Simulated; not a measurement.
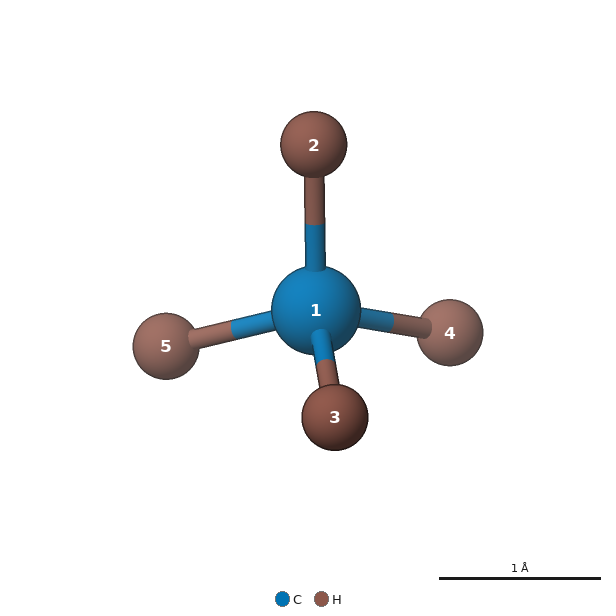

Numbered structure. Computed geometry: PBE0-D4/def2-TZVP optimisation. No frequency run is at hand to confirm it as a minimum.

Which atoms are bonded, and how long are the bonds?

| bond | length (Å) |
| --- | --- |
| C1–H2 | 1.090 |
| C1–H3 | 1.090 |
| C1–H4 | 1.090 |
| C1–H5 | 1.090 |

The PBE0-D4/def2-TZVP relaxation behind this (5 atoms in its input) needed 0.75 s of wall time on 4 threads of Arm Neoverse V1. The host was shared, and the program was a development build.
